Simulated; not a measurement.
**Nudged elastic band, with input and output: C3H6GeO (part 1 of 2)**

C3H6GeO, computed with RKS B3LYP-D4/def2-SVP.

One setting was made poor on purpose. It belongs to a series of runs on one base structure; here: band between the two ends.

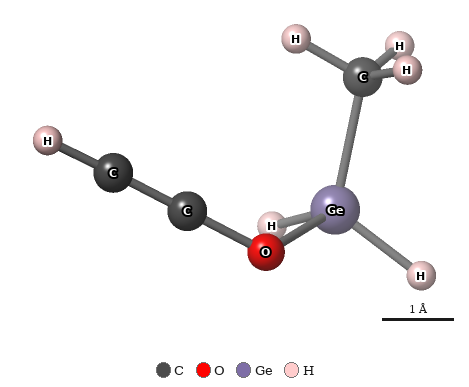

*The input geometry (ball-and-stick view, seen at a tilt). Sticks mark near contacts.*

Bond lengths as drawn: C–C 1.21 Å, C–Ge 1.95 Å, C–H 1.07 to 1.10 Å, C–O 1.29 Å, Ge–H 1.54 Å and Ge–O 1.85 Å.

### Key numbers

```tsv
quantity	value
outcome	converged
highest image above the start	2.553 eV
highest image above the end	0.790 eV
hardware	2 threads of Arm Neoverse V1, 24 GiB of memory available, shared host
wall time	8.3 min (CPU time 16 min)
peak memory	0.3 GiB
```

A deliberately poor setting: loose force. Whether the highest image is a saddle point, and of what order, was not checked.

### Input
```yaml
crystal:
  periodic: [false, false, false]
  atoms:
    - { symbol: C, position_ang: [-0.065152, 1.741048, 2.122587] }
    - { symbol: C, position_ang: [0.3131, 0.658939, 1.722258] }
    - { symbol: O, position_ang: [0.721878, -0.491935, 1.298338] }
    - { symbol: Ge, position_ang: [-0.097739, -1.269832, -0.164884] }
    - { symbol: C, position_ang: [0.08407, -0.008498, -1.63747] }
    - { symbol: H, position_ang: [-0.385882, 2.691195, 2.498315] }
    - { symbol: H, position_ang: [0.701923, -2.571784, -0.32293] }
    - { symbol: H, position_ang: [-1.559799, -1.517501, 0.254579] }
    - { symbol: H, position_ang: [-0.344999, 0.958815, -1.337807] }
    - { symbol: H, position_ang: [1.145943, 0.131317, -1.885363] }
    - { symbol: H, position_ang: [-0.448041, -0.378865, -2.526923] }
basis:
  gaussian: { orbitals: def2-SVP }
hamiltonian:
  xc: b3lyp
  dispersion: d4
neb:
  order_check: false
  images: 9
  f_tol: 0.5
  max_iterations: 52
  final_atoms:
    - { symbol: C, position_ang: [-0.22542998, 1.58754875, 2.85606582] }
    - { symbol: C, position_ang: [0.0680902, 0.83035667, 1.96290844] }
    - { symbol: O, position_ang: [0.35793465, 0.05214573, 0.94430342] }
    - { symbol: Ge, position_ang: [-1.18010202, -0.92326761, -0.70575504] }
    - { symbol: C, position_ang: [0.0593277, -0.30620081, -2.17525423] }
    - { symbol: H, position_ang: [-0.48434301, 2.25458506, 3.65493069] }
    - { symbol: H, position_ang: [-0.23869913, -2.17891233, -0.29637937] }
    - { symbol: H, position_ang: [0.85432246, -0.73912547, 1.21645648] }
    - { symbol: H, position_ang: [-0.23448304, 0.68126539, -2.56292833] }
    - { symbol: H, position_ang: [1.11727934, -0.27946745, -1.87161104] }
    - { symbol: H, position_ang: [-0.02859519, -1.03602893, -3.00203685] }
  initial_path:
    images:
      - { positions_ang: [[-0.065152, 1.741048, 2.122587], [0.3131, 0.658939, 1.722258], [0.721878, -0.491935, 1.298338], [-0.097739, -1.269832, -0.164884], [0.08407, -0.008498, -1.63747], [-0.385882, 2.691195, 2.498315], [0.701923, -2.571784, -0.32293], [-1.559799, -1.517501, 0.254579], [-0.344999, 0.958815, -1.337807], [1.145943, 0.131317, -1.885363], [-0.448041, -0.378865, -2.526923]] }
      - { positions_ang: [[-0.08184761, 1.72897761, 2.13209571], [0.27086667, 0.65514539, 1.72391205], [0.65968436, -0.51060143, 1.28553628], [-0.12590375, -1.256786, -0.18613568], [0.09025125, -0.00892854, -1.66192394], [-0.39849959, 2.69355669, 2.50403641], [0.6147004, -2.58157058, -0.37519974], [-1.36013166, -1.48411116, 0.39334783], [-0.33311278, 0.97145503, -1.36536608], [1.15942119, 0.11568836, -1.87664465], [-0.43012647, -0.37992637, -2.5529582]] }
      - { positions_ang: [[-0.09854322, 1.71690722, 2.14160443], [0.22863333, 0.65135179, 1.72556611], [0.59749072, -0.52926787, 1.27273457], [-0.15406849, -1.24374, -0.20738736], [0.0964325, -0.00935907, -1.68637789], [-0.41111718, 2.69591837, 2.50975782], [0.5274778, -2.59135717, -0.42746949], [-1.16046432, -1.45072132, 0.53211667], [-0.32122656, 0.98409506, -1.39292516], [1.17289937, 0.10005972, -1.86792631], [-0.41221195, -0.38098773, -2.57899339]] }
      - { positions_ang: [[-0.11523884, 1.70483682, 2.15111314], [0.1864, 0.64755818, 1.72722016], [0.53529708, -0.5479343, 1.25993285], [-0.18223324, -1.230694, -0.22863904], [0.10261375, -0.00978961, -1.71083183], [-0.42373477, 2.69828006, 2.51547923], [0.4402552, -2.60114375, -0.47973923], [-0.96079697, -1.41733148, 0.6708855], [-0.30934034, 0.99673509, -1.42048424], [1.18637756, 0.08443108, -1.85920796], [-0.39429742, -0.3820491, -2.60502859]] }
      - { positions_ang: [[-0.13193445, 1.69276643, 2.16062185], [0.14416667, 0.64376458, 1.72887422], [0.47310344, -0.56660073, 1.24713113], [-0.21039799, -1.217648, -0.24989073], [0.108795, -0.01022014, -1.73528577], [-0.43635237, 2.70064174, 2.52120065], [0.3530326, -2.61093034, -0.53200898], [-0.76112963, -1.38394164, 0.80965434], [-0.29745413, 1.00937512, -1.44804332], [1.19985574, 0.06880245, -1.85048961], [-0.37638289, -0.38311046, -2.63106378]] }
      - { positions_ang: [[-0.14863006, 1.68069604, 2.17013056], [0.10193333, 0.63997097, 1.73052827], [0.4109098, -0.58526716, 1.23432942], [-0.23856273, -1.20460199, -0.27114241], [0.11497625, -0.01065068, -1.75973971], [-0.44896996, 2.70300343, 2.52692206], [0.26580999, -2.62071692, -0.58427872], [-0.56146229, -1.3505518, 0.94842317], [-0.28556791, 1.02201514, -1.4756024], [1.21333393, 0.05317381, -1.84177127], [-0.35846836, -0.38417183, -2.65709898]] }
      - { positions_ang: [[-0.16399004, 1.66206658, 2.30731761], [0.09516471, 0.67804811, 1.7770043], [0.40031477, -0.45778458, 1.17632422], [-0.42687059, -1.14833512, -0.35806493], [0.10384654, -0.06976071, -1.84284262], [-0.45604457, 2.61331975, 2.75252379], [0.16490817, -2.532356, -0.52669885], [-0.27830534, -1.22826653, 1.00202983], [-0.27535093, 0.95386519, -1.69306758], [1.19412301, -0.01335444, -1.84773922], [-0.29249373, -0.51454325, -2.72608655]] }
      - { positions_ang: [[-0.17935003, 1.64343712, 2.44450467], [0.08839608, 0.71612525, 1.82348034], [0.38971974, -0.33030201, 1.11831902], [-0.61517845, -1.09206824, -0.44498746], [0.09271683, -0.12887073, -1.92594552], [-0.46311918, 2.52363608, 2.97812551], [0.06400635, -2.44399509, -0.46911898], [0.00485161, -1.10598127, 1.0556365], [-0.26513396, 0.88571524, -1.91053277], [1.1749121, -0.0798827, -1.85370718], [-0.22651909, -0.64491467, -2.79507413]] }
      - { positions_ang: [[-0.19471001, 1.62480767, 2.58169172], [0.08162745, 0.75420239, 1.86995637], [0.37912471, -0.20281943, 1.06031382], [-0.8034863, -1.03580136, -0.53190998], [0.08158712, -0.18798076, -2.00904842], [-0.47019379, 2.43395241, 3.20372724], [-0.03689548, -2.35563417, -0.41153911], [0.28800856, -0.983696, 1.10924316], [-0.25491699, 0.81756529, -2.12799796], [1.15570118, -0.14641095, -1.85967513], [-0.16054446, -0.77528609, -2.8640617]] }
      - { positions_ang: [[-0.21006999, 1.60617821, 2.71887877], [0.07485883, 0.79227953, 1.91643241], [0.36852968, -0.07533685, 1.00230862], [-0.99179416, -0.97953449, -0.61883251], [0.07045741, -0.24709078, -2.09215133], [-0.4772684, 2.34426873, 3.42932897], [-0.1377973, -2.26727325, -0.35395924], [0.57116551, -0.86141074, 1.16284982], [-0.24470001, 0.74941534, -2.34546315], [1.13649026, -0.2129392, -1.86564308], [-0.09456982, -0.90565751, -2.93304928]] }
      - { positions_ang: [[-0.22542998, 1.58754875, 2.85606582], [0.0680902, 0.83035667, 1.96290844], [0.35793465, 0.05214573, 0.94430342], [-1.18010202, -0.92326761, -0.70575504], [0.0593277, -0.30620081, -2.17525423], [-0.48434301, 2.25458506, 3.65493069], [-0.23869913, -2.17891233, -0.29637937], [0.85432246, -0.73912547, 1.21645648], [-0.23448304, 0.68126539, -2.56292833], [1.11727934, -0.27946745, -1.87161104], [-0.02859519, -1.03602893, -3.00203685]] }
```

Run as:
```bash
dft run input.yaml --threads 2 --pin off --max-ram 3072MiB --backend cpu --events-out ev --progress --plain --runs-dir out
```

### The program's output
```
Engine: dft, aarch64-unknown-linux-gnu
Functional definition: B3LYP
  parameter a0 = 0.2
  parameter ax = 0.72
  parameter ac = 0.81
  exchange = (1 - a0 - ax)*slater_x + ax*b88_x + a0*exact_x
  correlation = (1 - ac)*vwn_rpa_c + ac*lyp_c
1298 factors; integrals over basis functions are off by at most 3.6e-4 eV
mean field evaluation 1: about -61753.0665 eV, gradient 6.5e1 eV
mean field evaluation 2: about -61747.2781 eV, gradient 7.9e1 eV
mean field evaluation 4: about -61762.3876 eV, gradient 7.1e0 eV
mean field evaluation 8: about -61762.5272 eV, gradient 2.2e-1 eV
mean field evaluation 16: about -61762.5273 eV, gradient 2.6e-5 eV
mean field -61762.52730163 eV, -2269.7310141903 hartree, gradient 2.6e-5 eV, S^2 0.000000; 0 other end points of the search recorded, 0 dependent functions left out
the calculation of the forces begins
reference -61762.52757197 eV, -2269.7310241249 hartree; 32, 32 occupied and 86, 86 virtual orbitals, 1298 factors
1300 factors; integrals over basis functions are off by at most 7.9e-4 eV
mean field evaluation 32: about -61760.7730 eV, gradient 3.0e-5 eV
mean field -61760.77296215 eV, -2269.6665434037 hartree, gradient 3.0e-5 eV, S^2 0.000000; 0 other end points of the search recorded, 0 dependent functions left out
[... from here on the field's lines of each further geometry are left out, up to the last ...]
NEB iter   1: max|band force component| = 1.795e1 eV/Å  barrier→ = 5.5225 eV  barrier← = 3.7600 eV  Δτ_max = 0.2000 Å  (302 SCF iters)
NEB iter   2: max|band force component| = 5.023e0 eV/Å  barrier→ = 3.3908 eV  barrier← = 1.6283 eV  Δτ_max = 0.2000 Å  (305 SCF iters)
NEB iter   3: max|band force component| = 2.080e0 eV/Å  barrier→ = 2.7342 eV  barrier← = 0.9717 eV  Δτ_max = 0.2000 Å  (284 SCF iters)
NEB iter   4: max|band force component| = 1.180e0 eV/Å  barrier→ = 2.5321 eV  barrier← = 0.7696 eV  Δτ_max = 0.1999 Å  (282 SCF iters)
NEB iter   5: max|band force component| = 1.776e0 eV/Å  barrier→ = 2.6735 eV  barrier← = 0.9109 eV  Δτ_max = 0.1017 Å  (277 SCF iters)
NEB iter   6: max|band force component| = 4.402e0 eV/Å  barrier→ = 2.6899 eV  barrier← = 0.9274 eV  Δτ_max = 0.0508 Å  (287 SCF iters)
NEB iter   7: max|band force component| = 6.921e-1 eV/Å  barrier→ = 2.6500 eV  barrier← = 0.8875 eV  Δτ_max = 0.1023 Å  (272 SCF iters)
NEB iter   8: max|band force component| = 9.128e-1 eV/Å  barrier→ = 2.5739 eV  barrier← = 0.8114 eV  Δτ_max = 0.0500 Å  (291 SCF iters)
NEB iter   9: max|band force component| = 9.608e-1 eV/Å  barrier→ = 2.4874 eV  barrier← = 0.7249 eV  Δτ_max = 0.0251 Å  (282 SCF iters)
NEB iter  10: max|band force component| = 7.247e-1 eV/Å  barrier→ = 2.4364 eV  barrier← = 0.6738 eV  Δτ_max = 0.0501 Å  (276 SCF iters)
NEB iter  11: max|band force component| = 7.482e-1 eV/Å  barrier→ = 2.3211 eV  barrier← = 0.5586 eV  Δτ_max = 0.0994 Å  (282 SCF iters)
NEB iter  12: max|band force component| = 9.986e-1 eV/Å  barrier→ = 2.3785 eV  barrier← = 0.6160 eV  Δτ_max = 0.0499 Å  (274 SCF iters)
NEB iter  13: max|band force component| = 8.041e-1 eV/Å  barrier→ = 2.4163 eV  barrier← = 0.6537 eV  CI = image 4  Δτ_max = 0.1011 Å  (282 SCF iters)
NEB iter  14: max|band force component| = 5.606e-1 eV/Å  barrier→ = 2.5228 eV  barrier← = 0.7602 eV  CI = image 4  Δτ_max = 0.1010 Å  (284 SCF iters)
the calculation of the forces begins
reference -61760.76956084 eV, -2269.6664184077 hartree; 32, 32 occupied and 86, 86 virtual orbitals, 1300 factors
1298 factors; integrals over basis functions are off by at most 9.6e-4 eV
mean field evaluation 1216: about -61704.1040 eV, gradient 1.3e2 eV
mean field -61759.99519063 eV, -2269.6379608274 hartree, gradient 1.6e-5 eV, S^2 0.000000; 1 other end points of the search recorded, 0 dependent functions left out
the calculation of the forces begins
reference -61759.99546043 eV, -2269.6379707422 hartree; 32, 32 occupied and 86, 86 virtual orbitals, 1298 factors
NEB iter  15: max|band force component| = 3.829e-1 eV/Å  barrier→ = 2.5525 eV  barrier← = 0.7900 eV  CI = image 4  Δτ_max = 0.0000 Å  (543 SCF iters)
```
